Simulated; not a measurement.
## Geometry relaxation of Al4CN4O (part 1 of 2)

- system: Al4CN4O (slab, 10 atoms in the cell)
- method: DFT PBE+D3(BJ), scalar-relativistic, plane waves, PAW, PAW set soft_1, no spin polarisation

The input holds or restrains some coordinates. Figures and captions count atoms from 1; the log counts them from 0 in places.

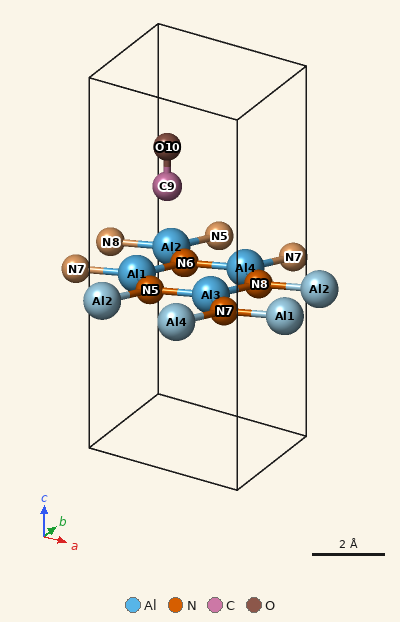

*The starting structure (ball-and-stick view of the cell of the calculation, with the vacuum cut short, seen slightly off an axis; neighbours outside the cell are drawn fainter; atoms are numbered from 1 in the order of the input).*

### Input
```yaml
crystal:
  lattice:
    - [6.242170092, 0.0, 0.0]
    - [-3.121085046, 5.4058778744, 0.0]
    - [0.0, 0.0, 16.65]
  atoms:
    - { symbol: Al, position: [0.1666666667, 0.3333333333, 0.2402402402] }
    - { symbol: Al, position: [0.1666666667, 0.8333333333, 0.2402402402] }
    - { symbol: Al, position: [0.6666666667, 0.3333333333, 0.2402402402] }
    - { symbol: Al, position: [0.6666666667, 0.8333333333, 0.2402402402] }
    - { symbol: "N", position: [0.3333333333, 0.1666666667, 0.2402402402] }
    - { symbol: "N", position: [0.3333333333, 0.6666666667, 0.2402402402] }
    - { symbol: "N", position: [0.8333333333, 0.1666666667, 0.2402402402] }
    - { symbol: "N", position: [0.8333333333, 0.6666666667, 0.2402402402] }
    - { symbol: C, position: [0.3333333333, 0.4166666667, 0.3975975976] }
    - { symbol: O, position: [0.3333333333, 0.4166666667, 0.4666666667] }
basis:
  ecutwfc: 420
kpoints:
  mp_grid: { grid: [6, 6, 1] }
hamiltonian:
  xc: pbe
  pseudopotentials: { kind: paw, paw: { folder: soft_1 } }
  dispersion: d3bj
scf:
  occupations: { method: gaussian, width: 0.05 }
output:
  forces: true
  eigenvalues: true
relax:
  adjacent_minimum: "off"
  f_tol: 0.025
  max_steps: 16
  constraints: [{ sites: [0, 1, 2, 3, 4, 5, 6, 7] }, { sites: [8, 9], fix: xy }]
efield:
  axis: 3
  dipole_correction: true
  ramp_width: 0.04
```

Run on 1 thread of Arm Neoverse V2, 24 GiB of memory available, shared host.

Command:
```bash
dft run input.yaml --threads 1 --pin off --max-ram 3072MiB --backend cpu --events-out ev --progress --plain --runs-dir out
```

### Log
```
Engine: dft, aarch64-unknown-linux-gnu
Pseudopotentials: kind: paw
Pseudopotential: Al, paw, valence charge 3, recommended cutoff 420 eV (normal), [file]
Pseudopotential: N, paw, valence charge 5, recommended cutoff 420 eV (normal), [file]
Pseudopotential: C, paw, valence charge 4, recommended cutoff 420 eV (normal), [file]
Pseudopotential: O, paw, valence charge 6, recommended cutoff 420 eV (normal), [file]
Functional definition: PBE
  parameter kappa = 0.804
  parameter beta = 0.06672455060314922
  exchange = pbe_x(kappa = kappa, mu = beta*pi^2/3)
  correlation = pbe_c(beta = beta)
Crystal: 10 atoms, lattice volume = 561.844 Å³
Basis set: ecut = 420 eV, 10987 PW (Γ), exchange–correlation on 90×90×240 points (8 copies of the dense FFT grid, shifted against one another)
Bands: 31, of which v1, the nominal top of the filled ones, is band 21 counted from 1 (20 counted from 0)
Symmetry: 2 space group operations
Space group: Cm (ITA 8), of the structure as read, at distance tolerance 8.3e-5 Å
k-points: 13 of 36 (time reversal used)
Non-local potential: Al, projectors of the file, l = 0: 2, l = 1: 2, l = 2: 1
Non-local potential: N, projectors of the file, l = 0: 2, l = 1: 2, l = 2: 1
Non-local potential: C, projectors of the file, l = 0: 2, l = 1: 2, l = 2: 1
Non-local potential: O, projectors of the file, l = 0: 2, l = 1: 2, l = 2: 1
PAW form: soft (Blöchl's): semilocal exchange-correlation on the pseudo side does not see the compensation charge
PAW one-centre angular grid: Al, 110 points (default); XC on 64 Gauss nodes
PAW one-centre angular grid: N, 110 points (default); XC on 64 Gauss nodes
PAW one-centre angular grid: C, 110 points (default); XC on 64 Gauss nodes
PAW one-centre angular grid: O, 110 points (default); XC on 64 Gauss nodes
Initial density: superposition of atomic densities (neutral atoms: chi_scale 0, normalization atom)
Initial wavefunctions: pseudopotential atomic-orbital guess
Functional: x = pbe(κ = 0.804, μ = 0.2195149727645171), c = pbe(β = 0.06672455060314922)
SCF iter   1: F=—  HF=-4526.851032 eV  |F-HF|=—  |Δ(HF+E_count)|=         —  Δρ=8.49e-2  dr2=5.42e1  ethr=3.10e-3  p=-0.000 e·Å  D=-2.45e-6 V/Å  ΔV_dip=0.00 eV  dr2_dipole=1.53e-3  V_vac-E_F(+/−)=8.29/8.29 eV  ⟨swp⟩=7.9  Hψ=2302  notcnv=0  defer=3
efield: sawtooth ramp at fractional position 0.8335 (placed from the atoms, in the widest stretch of the axis that holds none; the zero of the levels goes with the place), width 0.0400; the density the first Hamiltonian is built on has a dipole p = -0.000 e·Å; the dipole correction subtracts the counter field D = -2.45e-6 V/Å, which shifts the + side's vacuum level by +0.00 eV against the − side's; the planar-averaged density in the ramp window peaks in size at 9.3e-6 e/Å³
preconditioner: auto → Resta (q_TF=auto, 1.771 Å⁻¹)  ε∞=1.6  [insulator: Δε(μ)=5.436 eV  Ē_g=13.030 eV  σ=0.050 eV  W_gap=1.00  n_scr=50 (ndim 8)  ℏωp=9.9 eV  f_vac=0.618  D(μ)=0.00/eV (n_scr^D=0)  ε∞_Penn≈1.6  vacuum switching on, ρ_ref=1.2e-2 e/Å³]
SCF iter   2: F=—  HF=-4512.507978 eV  |F-HF|=—  |Δ(HF+E_count)|=    1.43e1  Δρ=4.60e-2  dr2=7.58e0  ethr=3.10e-3  p=0.007 e·Å  D=2.11e-3 V/Å  ΔV_dip=-0.04 eV  dr2_dipole=9.30e-4  V_vac-E_F(+/−)=4.34/4.37 eV  ⟨swp⟩=5.1  Hψ=1381  notcnv=0  defer=30
SCF iter   3: F=—  HF=-4510.644661 eV  |F-HF|=—  |Δ(HF+E_count)|=    1.86e0  Δρ=1.41e-2  dr2=9.33e-1  ethr=3.10e-3  p=0.036 e·Å  D=1.15e-2 V/Å  ΔV_dip=-0.19 eV  dr2_dipole=7.01e-6  V_vac-E_F(+/−)=4.54/4.73 eV  ⟨swp⟩=2.6  Hψ=903  notcnv=0  defer=30
SCF iter   4: F=—  HF=-4510.644594 eV  |F-HF|=—  |Δ(HF+E_count)|=   6.70e-5  Δρ=1.49e-2  dr2=1.26e0  ethr=2.22e-3  p=-0.006 e·Å  D=-1.96e-3 V/Å  ΔV_dip=0.03 eV  dr2_dipole=5.89e-3  V_vac-E_F(+/−)=4.23/4.19 eV  ⟨swp⟩=2.7  Hψ=914  notcnv=0  defer=36
SCF iter   5: F=—  HF=-4510.413198 eV  |F-HF|=—  |Δ(HF+E_count)|=   2.31e-1  Δρ=1.80e-3  dr2=3.00e-2  ethr=2.22e-3  p=0.044 e·Å  D=1.43e-2 V/Å  ΔV_dip=-0.24 eV  dr2_dipole=3.35e-3  V_vac-E_F(+/−)=3.80/4.04 eV  ⟨swp⟩=3.4  Hψ=784  notcnv=0  defer=37
SCF iter   6: F=—  HF=-4510.404734 eV  |F-HF|=—  |Δ(HF+E_count)|=   8.46e-3  Δρ=6.29e-4  dr2=1.62e-3  ethr=7.13e-5  p=0.010 e·Å  D=3.15e-3 V/Å  ΔV_dip=-0.05 eV  dr2_dipole=3.52e-5  V_vac-E_F(+/−)=3.94/4.00 eV  ⟨swp⟩=3.4  Hψ=706  notcnv=0  defer=37
SCF iter   7: F=—  HF=-4510.405145 eV  |F-HF|=—  |Δ(HF+E_count)|=   4.11e-4  Δρ=2.52e-4  dr2=3.79e-4  ethr=3.85e-6  p=0.002 e·Å  D=8.04e-4 V/Å  ΔV_dip=-0.01 eV  dr2_dipole=8.98e-8  V_vac-E_F(+/−)=3.99/4.00 eV  ⟨swp⟩=2.2  Hψ=578  notcnv=0  defer=37
SCF iter   8: F=—  HF=-4510.405315 eV  |F-HF|=—  |Δ(HF+E_count)|=   1.70e-4  Δρ=1.28e-4  dr2=1.22e-4  ethr=9.03e-7  p=0.001 e·Å  D=3.92e-4 V/Å  ΔV_dip=-0.01 eV  dr2_dipole=3.05e-8  V_vac-E_F(+/−)=3.99/4.00 eV  ⟨swp⟩=2.0  Hψ=629  notcnv=0  defer=36
SCF iter   9: F=-4510.405304 eV  HF=-4510.405304 eV  |F-HF|=3.85e-7  |Δ(HF+E_count)|=   1.11e-5  Δρ=2.94e-5  dr2=6.81e-6  ethr=3.72e-8  p=0.001 e·Å  D=2.23e-4 V/Å  ΔV_dip=-0.00 eV  dr2_dipole=2.90e-7  V_vac-E_F(+/−)=3.99/3.99 eV  ⟨swp⟩=17.9  Hψ=3115  notcnv=0
SCF 1 converged in 9 iterations: F = -4510.405304 eV  dr2 = 6.81e-6
  greatest PAW one-centre occupation: 0.891 electrons in one spin orbital (limit 2), on the O atom at site 9 (counted from 0), in its partial waves of l = 0
relax step   1: F+E_penalty+E_count = -4510.40530408 eV  Δ(F+E_penalty+E_count) = +0.000e0 eV  max|allowed force component| = 1.469e0 eV/Å  Δτ_max = 0.0000 Å  (9 SCF iters, dr2 threshold 1.56e-5 eV, accepted)
Initial density: handed on by an earlier stage of this run
Initial wavefunctions: those handed on with the density
iter 1 solved again at ethr=7.47e-4 eV; its pass at ethr=3.10e-3 eV (dr2=3.14e-1 eV) is discarded
SCF iter   1: F=—  HF=-4510.473297 eV  |F-HF|=—  |Δ(HF+E_count)|=         —  Δρ=1.44e-2  dr2=3.17e-1  ethr=7.47e-4  p=0.001 e·Å  D=2.22e-4 V/Å  ΔV_dip=-0.00 eV  dr2_dipole=6.96e-5  V_vac-E_F(+/−)=3.92/3.93 eV  ⟨swp⟩=1.5  Hψ=1852  notcnv=0  defer=23
efield: sawtooth ramp at fractional position 0.8335 (handed on by an earlier solve), width 0.0400; the density the first Hamiltonian is built on has a dipole p = 0.001 e·Å; the dipole correction subtracts the counter field D = 2.22e-4 V/Å, which shifts the + side's vacuum level by -0.00 eV against the − side's; the planar-averaged density in the ramp window peaks in size at 2.5e-6 e/Å³
preconditioner: auto → Resta (q_TF=auto, 1.771 Å⁻¹)  ε∞=1.9  [insulator: Δε(μ)=2.884 eV  Ē_g=10.169 eV  σ=0.050 eV  W_gap=1.00  n_scr=50 (ndim 8)  ℏωp=9.9 eV  f_vac=0.664  D(μ)=0.00/eV (n_scr^D=0)  ε∞_Penn≈1.9  vacuum switching on, ρ_ref=7.5e-3 e/Å³]
SCF iter   2: F=—  HF=-4510.450835 eV  |F-HF|=—  |Δ(HF+E_count)|=   2.25e-2  Δρ=7.51e-3  dr2=1.04e-1  ethr=7.47e-4  p=-0.009 e·Å  D=-2.93e-3 V/Å  ΔV_dip=0.05 eV  dr2_dipole=1.32e-3  V_vac-E_F(+/−)=3.96/3.92 eV  ⟨swp⟩=2.0  Hψ=681  notcnv=0  defer=23
SCF iter   3: F=—  HF=-4510.449537 eV  |F-HF|=—  |Δ(HF+E_count)|=   1.30e-3  Δρ=4.18e-3  dr2=5.88e-2  ethr=2.47e-4  p=0.030 e·Å  D=9.66e-3 V/Å  ΔV_dip=-0.16 eV  dr2_dipole=7.94e-4  V_vac-E_F(+/−)=3.81/3.97 eV  ⟨swp⟩=2.0  Hψ=859  notcnv=0  defer=38
SCF iter   4: F=—  HF=-4510.440511 eV  |F-HF|=—  |Δ(HF+E_count)|=   9.03e-3  Δρ=2.90e-4  dr2=2.41e-4  ethr=1.40e-4  p=0.019 e·Å  D=6.22e-3 V/Å  ΔV_dip=-0.10 eV  dr2_dipole=6.25e-11  V_vac-E_F(+/−)=3.84/3.95 eV  ⟨swp⟩=2.0  Hψ=668  notcnv=0  defer=38
SCF iter   5: F=—  HF=-4510.440553 eV  |F-HF|=—  |Δ(HF+E_count)|=   4.20e-5  Δρ=1.21e-4  dr2=8.99e-5  ethr=2.38e-7  p=0.020 e·Å  D=6.48e-3 V/Å  ΔV_dip=-0.11 eV  dr2_dipole=2.25e-6  V_vac-E_F(+/−)=3.84/3.95 eV  ⟨swp⟩=12.4  Hψ=2490  notcnv=0
SCF iter   6: F=-4510.440532 eV  HF=-4510.440535 eV  |F-HF|=2.98e-6  |Δ(HF+E_count)|=   1.79e-5  Δρ=3.00e-5  dr2=4.91e-6  ethr=2.14e-7  p=0.019 e·Å  D=6.18e-3 V/Å  ΔV_dip=-0.10 eV  dr2_dipole=9.73e-9  V_vac-E_F(+/−)=3.85/3.95 eV  ⟨swp⟩=8.5  Hψ=1862  notcnv=0
SCF 2 converged in 6 iterations: F = -4510.440532 eV  dr2 = 4.91e-6
  greatest PAW one-centre occupation: 0.893 electrons in one spin orbital (limit 2), on the O atom at site 9 (counted from 0), in its partial waves of l = 0
relax step   2: F+E_penalty+E_count = -4510.44053226 eV  Δ(F+E_penalty+E_count) = -3.523e-2 eV  max|allowed force component| = 2.515e-1 eV/Å  Δτ_max = 0.1939 Å  (6 SCF iters, dr2 threshold 1.00e-4 eV, accepted)
iter 1 solved again at ethr=8.76e-4 eV; its pass at ethr=3.10e-3 eV (dr2=3.68e-1 eV) is discarded
SCF iter   1: F=—  HF=-4510.490590 eV  |F-HF|=—  |Δ(HF+E_count)|=         —  Δρ=1.52e-2  dr2=3.68e-1  ethr=8.76e-4  p=0.019 e·Å  D=6.18e-3 V/Å  ΔV_dip=-0.10 eV  dr2_dipole=4.52e-4  V_vac-E_F(+/−)=3.81/3.91 eV  ⟨swp⟩=1.2  Hψ=1870  notcnv=0  defer=20
efield: sawtooth ramp at fractional position 0.8335 (handed on by an earlier solve), width 0.0400; the density the first Hamiltonian is built on has a dipole p = 0.019 e·Å; the dipole correction subtracts the counter field D = 6.18e-3 V/Å, which shifts the + side's vacuum level by -0.10 eV against the − side's; the planar-averaged density in the ramp window peaks in size at 2.6e-6 e/Å³
preconditioner: auto → Resta (q_TF=auto, 1.771 Å⁻¹)  ε∞=2.0  [insulator: Δε(μ)=2.881 eV  Ē_g=10.143 eV  σ=0.050 eV  W_gap=1.00  n_scr=50 (ndim 8)  ℏωp=9.9 eV  f_vac=0.660  D(μ)=0.00/eV (n_scr^D=0)  ε∞_Penn≈2.0  vacuum switching on, ρ_ref=7.5e-3 e/Å³]
SCF iter   2: F=—  HF=-4510.463926 eV  |F-HF|=—  |Δ(HF+E_count)|=   2.67e-2  Δρ=8.07e-3  dr2=1.28e-1  ethr=8.76e-4  p=-0.003 e·Å  D=-8.19e-4 V/Å  ΔV_dip=0.01 eV  dr2_dipole=1.60e-3  V_vac-E_F(+/−)=3.91/3.89 eV  ⟨swp⟩=2.0  Hψ=686  notcnv=0  defer=20
SCF iter   3: F=—  HF=-4510.459915 eV  |F-HF|=—  |Δ(HF+E_count)|=   4.01e-3  Δρ=4.57e-3  dr2=6.72e-2  ethr=3.05e-4  p=0.039 e·Å  D=1.26e-2 V/Å  ΔV_dip=-0.21 eV  dr2_dipole=8.62e-4  V_vac-E_F(+/−)=3.74/3.95 eV  ⟨swp⟩=2.1  Hψ=856  notcnv=0  defer=41
SCF iter   4: F=—  HF=-4510.449820 eV  |F-HF|=—  |Δ(HF+E_count)|=   1.01e-2  Δρ=3.10e-4  dr2=2.69e-4  ethr=1.60e-4  p=0.027 e·Å  D=8.83e-3 V/Å  ΔV_dip=-0.15 eV  dr2_dipole=2.93e-7  V_vac-E_F(+/−)=3.78/3.93 eV  ⟨swp⟩=2.0  Hψ=671  notcnv=0  defer=41
SCF iter   5: F=—  HF=-4510.449811 eV  |F-HF|=—  |Δ(HF+E_count)|=   9.07e-6  Δρ=1.00e-4  dr2=6.61e-5  ethr=6.41e-7  p=0.028 e·Å  D=8.92e-3 V/Å  ΔV_dip=-0.15 eV  dr2_dipole=1.02e-6  V_vac-E_F(+/−)=3.78/3.93 eV  ⟨swp⟩=2.0  Hψ=578  notcnv=0  defer=44
SCF iter   6: F=—  HF=-4510.449799 eV  |F-HF|=—  |Δ(HF+E_count)|=   1.25e-5  Δρ=2.88e-5  dr2=5.02e-6  ethr=1.57e-7  p=0.027 e·Å  D=8.69e-3 V/Å  ΔV_dip=-0.14 eV  dr2_dipole=2.79e-8  V_vac-E_F(+/−)=3.79/3.93 eV  ⟨swp⟩=2.0  Hψ=573  notcnv=0  defer=44
iter 7 did not close the SCF: its close was put off until two iterations running show no level that it waits for move by more than its bar (scf_convergence_deferred on its scf_iter line)
SCF iter   7: F=-4510.449798 eV  HF=-4510.449798 eV  |F-HF|=6.37e-8  |Δ(HF+E_count)|=   5.62e-7  Δρ=8.29e-6  dr2=2.70e-7  ethr=9.41e-9  p=0.027 e·Å  D=8.72e-3 V/Å  ΔV_dip=-0.15 eV  dr2_dipole=4.42e-9  V_vac-E_F(+/−)=3.78/3.93 eV  ⟨swp⟩=13.2  Hψ=2032  notcnv=0
iter 8 did not close the SCF: its close was put off until two iterations running show no level that it waits for move by more than its bar (scf_convergence_deferred on its scf_iter line)
SCF iter   8: F=-4510.449798 eV  HF=-4510.449798 eV  |F-HF|=3.19e-8  |Δ(HF+E_count)|=   1.52e-7  Δρ=3.72e-6  dr2=6.96e-8  ethr=6.43e-10  p=0.027 e·Å  D=8.75e-3 V/Å  ΔV_dip=-0.15 eV  dr2_dipole=2.63e-9  V_vac-E_F(+/−)=3.78/3.93 eV  ⟨swp⟩=3.0  Hψ=1391  notcnv=0
SCF iter   9: F=-4510.449798 eV  HF=-4510.449798 eV  |F-HF|=7.07e-9  |Δ(HF+E_count)|=   8.36e-9  Δρ=1.56e-6  dr2=1.31e-8  ethr=1.66e-10  p=0.027 e·Å  D=8.74e-3 V/Å  ΔV_dip=-0.15 eV  dr2_dipole=2.31e-10  V_vac-E_F(+/−)=3.78/3.93 eV  ⟨swp⟩=2.8  Hψ=1224  notcnv=0
SCF 3 converged in 9 iterations: F = -4510.449798 eV  dr2 = 1.31e-8
relax step   3: F+E_penalty+E_count = -4510.44979831 eV  Δ(F+E_penalty+E_count) = -9.266e-3 eV  max|allowed force component| = 3.633e-2 eV/Å  Δτ_max = 0.1999 Å  (9 SCF iters, dr2 threshold 3.95e-6 eV, accepted)
```
